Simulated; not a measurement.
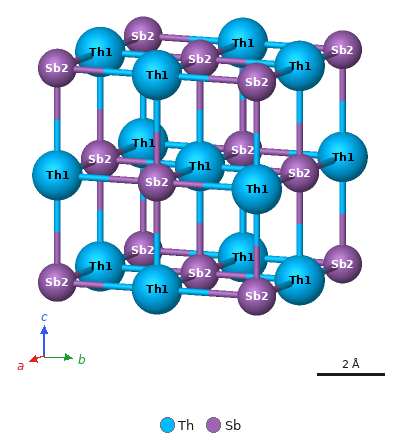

Figure 1. The structure as given in the input (ball-and-stick view of the cell 4 times as large as that of the calculation, set on its symmetry axes, seen slightly off an axis; atoms are numbered from 1 in the order of the input).

## Single-point calculation of ThSb

System: ThSb (Fm-3m, 2 atoms in the cell).
Method: DFT PBEsol, scalar-relativistic, plane waves, PAW, no spin polarisation.

Figures and captions count atoms from 1; the log counts them from 0 in places.

The input:
```yaml
crystal:
  lattice:
    - [0.0, 3.2524635097, 3.2524635097]
    - [3.2524635097, 0.0, 3.2524635097]
    - [3.2524635097, 3.2524635097, 0.0]
  atoms:
    - { symbol: Th, position: [0.5, 0.5, 0.5] }
    - { symbol: Sb, position: [0.0, 0.0, 0.0] }
basis:
  ecutwfc: 420
  ecutrho_ratio: 4
kpoints:
  mp_grid: { grid: [10, 10, 10] }
hamiltonian:
  xc: pbesol
scf:
  occupations: { method: gaussian, width: 0.05 }
output:
  forces: true
  stress: true
  eigenvalues: true
```

Run on 4 threads of Arm Neoverse V2, 24 GiB of memory available, shared host.

Launch command:
```bash
dft run input.yaml --threads 4 --pin off --max-ram 8192MiB --backend cpu --events-out ev --progress --plain --runs-dir out
```

The program's output:
```
Engine: dft, aarch64-unknown-linux-gnu
Pseudopotentials: kind: paw
Pseudopotential: Th, paw, valence charge 12, recommended cutoff 420 eV (normal), Th.paw
Pseudopotential: Sb, paw, valence charge 15, recommended cutoff 420 eV (normal), Sb.paw
Functional definition: PBEsol
  exchange = pbesol_x
  correlation = pbesol_c
Crystal: 2 atoms, lattice volume = 68.812 Å³
Basis set: ecut = 420 eV, 1363 PW (Γ), exchange–correlation on 64×64×64 points (8 copies of the dense FFT grid, shifted against one another)
Bands: 18, of which v1, the nominal top of the filled ones, is band 14 counted from 1 (13 counted from 0)
Symmetry: 48 space group operations
Space group: Fm-3m (ITA 225), of the structure as read, at distance tolerance 4.1e-5 Å
k-points: 47 of 1000
Non-local potential: Th, projectors of the file, l = 0: 3, l = 1: 2, l = 2: 2, l = 3: 3
Non-local potential: Sb, projectors of the file, l = 0: 2, l = 1: 2, l = 2: 2, l = 3: 2
PAW form: soft (Blöchl's): semilocal exchange-correlation on the pseudo side does not see the compensation charge
PAW frozen core: Th, regenerated for the run's functional, and the local potential with it (the file was generated under x = pbe(κ = 0.804, μ = 0.2195149727645171), c = pbe(β = 0.06672455060314922))
PAW frozen core: Sb, regenerated for the run's functional, and the local potential with it (the file was generated under x = pbe(κ = 0.804, μ = 0.2195149727645171), c = pbe(β = 0.06672455060314922))
PAW one-centre angular grid: Th, 590 points (default); XC on 64 Gauss nodes
PAW one-centre angular grid: Sb, 590 points (default); XC on 64 Gauss nodes
Initial density: superposition of atomic densities (neutral atoms: chi_scale 0, normalization atom), corrected by the library's trained network
Initial wavefunctions: pseudopotential atomic-orbital guess
Functional: x = pbesol(κ = 0.804, μ = 0.12345679012345678), c = pbesol(β = 0.046)
SCF iter   1: F=—  HF=-19465.860127 eV  |F-HF|=—  |Δ(HF+E_count)|=         —  Δρ=1.74e-3  dr2=1.04e-3  ethr=1.77e-3  ⟨swp⟩=5.5  Hψ=3743  notcnv=0
preconditioner: auto → Kerker (q_TF=auto, 2.334 Å⁻¹)  [metal: Δε(μ)=0.044 eV  Ē_g=4.912 eV  σ=0.050 eV  W_gap=0.42  n_scr=14 (ndim 8)  ℏωp=13.4 eV  f_vac=0.000  D(μ)=1.69/eV (n_scr^D=14)]
SCF iter   2: F=—  HF=-19465.858578 eV  |F-HF|=—  |Δ(HF+E_count)|=   1.55e-3  Δρ=1.09e-3  dr2=4.33e-4  ethr=3.84e-6  ⟨swp⟩=2.1  Hψ=1935  notcnv=0  defer=4
SCF iter   3: F=—  HF=-19465.858563 eV  |F-HF|=—  |Δ(HF+E_count)|=   1.45e-5  Δρ=4.23e-4  dr2=7.17e-5  ethr=1.60e-6  ⟨swp⟩=2.0  Hψ=1427  notcnv=0  defer=4
SCF iter   4: F=—  HF=-19465.858519 eV  |F-HF|=—  |Δ(HF+E_count)|=   4.38e-5  Δρ=1.40e-4  dr2=1.11e-5  ethr=2.65e-7  ⟨swp⟩=2.0  Hψ=1395  notcnv=0  defer=4
SCF iter   5: F=—  HF=-19465.858516 eV  |F-HF|=—  |Δ(HF+E_count)|=   3.08e-6  Δρ=2.53e-5  dr2=7.95e-7  ethr=4.10e-8  ⟨swp⟩=2.0  Hψ=1362  notcnv=0  defer=4
SCF iter   6: F=—  HF=-19465.858516 eV  |F-HF|=—  |Δ(HF+E_count)|=   3.81e-9  Δρ=1.56e-5  dr2=1.13e-7  ethr=2.94e-9  ⟨swp⟩=2.3  Hψ=1424  notcnv=0  defer=4
SCF iter   7: F=-19465.858516 eV  HF=-19465.858516 eV  |F-HF|=5.21e-9  |Δ(HF+E_count)|=   4.58e-8  Δρ=3.63e-6  dr2=5.13e-9  ethr=3.70e-10  ⟨swp⟩=5.4  Hψ=2907  notcnv=0
SCF 1 converged in 7 iterations: F = -19465.858516 eV  dr2 = 5.13e-9
  greatest PAW one-centre occupation: 0.996 electrons in one spin orbital (limit 2), on the Sb atom at site 1 (counted from 0), in its partial waves of l = 2
```

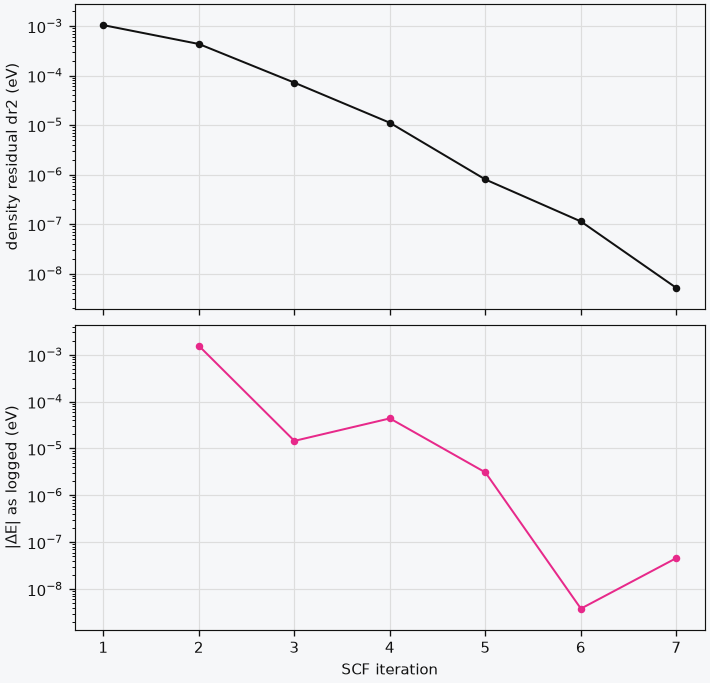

Figure 2. Convergence of the self-consistent field: density residual dr2 and size of the energy change against the SCF iteration. The residual falls at every step.

```
SCF converged after 7 iterations
Free energy (F): -19465.858516 eV
Harris-Foulkes:  -19465.858516 eV  (|F-HF|=5.21e-9)
Internal energy: -19465.856381 eV  (E = F + TS)
E sigma→0 (E₀):  -19465.857448 eV
Entropy (-TS):   -0.002136 eV (-1.068 meV/atom)
Fermi energy:    11.640317 eV
--- Per-component energies (eV) ---
  E_band       = -197.928974
  E_kinetic    = 429.468535
  E_local      = -2099.126507  (includes V_loc(G=0)·N_el)
  E_nonlocal   = 525.476632
  E_hartree    = 881.984601
  E_xc         = -521.824361
  E_vxc        = -272.388801  (∫ρ·V_xc dr)
  E_paw        = -16375.548414  (= ΣΔE_a)
  E_vpaw       = -545.331423  (= ΣTr[D̂ρ^β])
  E_aug_tail   = -0.000002  (compensation charges beyond the density's cutoff)
  E_ewald      = -2306.756051
  E_core_change = 0.469186  (= ΣΔE_core)
  E_smearing   = -0.002136  (= −TS)
  E_closure    = -0.000000  (closes the sum)
  Σ components = -19465.858516   (vs F -19465.858516, Δ=0.00e0)
--- Forces (eV/Å), atoms counted from 1 ---
  atom   1  Th     0.00000000    -0.00000000    -0.00000000
  atom   2  Sb    -0.00000000     0.00000000    -0.00000000
  max |Σ_I F_I| component: 8.55e-30 eV/Å
--- Stress (GPa, compression-positive) ---
       -6.916556       0.000000       0.000000
        0.000000      -6.916556       0.000000
        0.000000      -0.000000      -6.916556
  P = ⅓ Tr σ = -6.9166 GPa (-69.166 kbar)
--- Band table (eV; the first three rows and the last of 47) ---
  k-point 0: bands = ["-28.8846", "-16.9351", "-16.9351", "-16.8984", "-16.8984", "-16.8984", "-6.6128", "-6.6128", "-6.6128", "1.4204", "10.4409", "10.4409", "10.4409", "11.6253", "11.6253", "11.6253", "12.4116", "12.4116"]
  k-point 1: bands = ["-28.8838", "-16.9354", "-16.9354", "-16.8983", "-16.8982", "-16.8982", "-6.6474", "-6.6133", "-6.6133", "1.5430", "9.8998", "10.1546", "10.1546", "11.6095", "11.7370", "11.7370", "12.5870", "12.5870"]
  k-point 2: bands = ["-28.8818", "-16.9362", "-16.9362", "-16.8982", "-16.8978", "-16.8978", "-6.7352", "-6.6146", "-6.6146", "1.8805", "8.8964", "9.6290", "9.6290", "11.6060", "11.9978", "11.9978", "12.8220", "12.8220"]
  k-point 46: bands = ["-28.8744", "-16.9361", "-16.9320", "-16.8980", "-16.8967", "-16.8952", "-6.8138", "-6.7672", "-6.7211", "2.4302", "8.5888", "9.1472", "9.2507", "11.6795", "12.3441", "12.8253", "12.8664", "12.9463"]
```

Results in brief:

```csv
quantity,value
outcome,converged
space group (tolerance 0.01 Å),Fm-3m (225)
electrons treated,27
free energy,−19465.8585 eV
Fermi energy,11.640 eV
gap on the k-point mesh,none (metallic)
pressure,−6.92 GPa
largest force (length of the vector),under 0.001 eV/Å
wall time,1.6 s (CPU time 4.1 s)
peak memory,0.4 GiB
```

Spin–orbit coupling is left out, which matters for Th. The cell is under a tension of 6.9 GPa at this level, so it is not at its equilibrium volume.
